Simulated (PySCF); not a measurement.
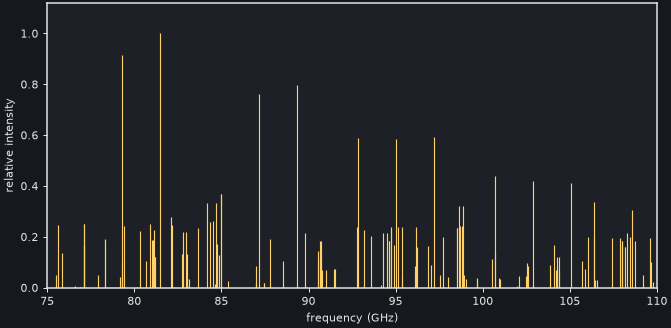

Simulated rotational absorption lines between 75 and 110 GHz at 8 K: rigid rotor with the equilibrium constants and dipole of one optimised conformer (PBE0-D3(BJ)/def2-SVP, PySCF 2.14.0), commonest isotopes; no centrifugal distortion, hyperfine structure, internal rotation or nuclear-spin weights; lines within 1 MHz of each other are summed.

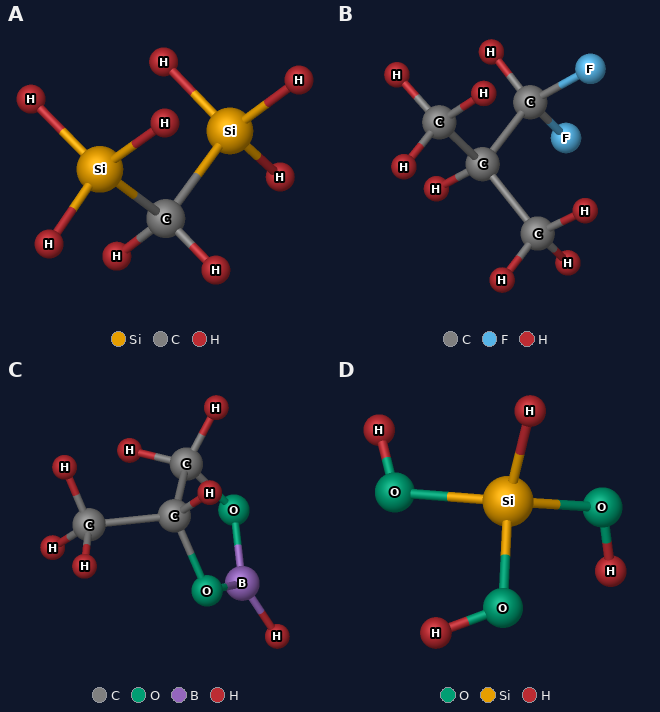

**Which molecule gives this spectrum? The candidates are drawn in the second picture.**

Structure D, SiH₄O₃, SMILES O[SiH](O)O. Rotational constants A, B, C = 7.166, 6.423, 3.931 GHz, |μa|, |μb|, |μc| = 1.14, 1.01, 0.82 D.

Known limits of this run: coarse grid, loose stop and no frequency check, small forces are noise and the end may be a saddle.

Cost: 4 timed runs behind this (PBE0-D3(BJ)/def2-SVP geometry optimisation; inputs of 8 to 14 atoms) took 24 to 92 s of wall time each, on one thread of Arm Neoverse N1 or Arm Neoverse V2. The hosts were shared, so the times are rough.
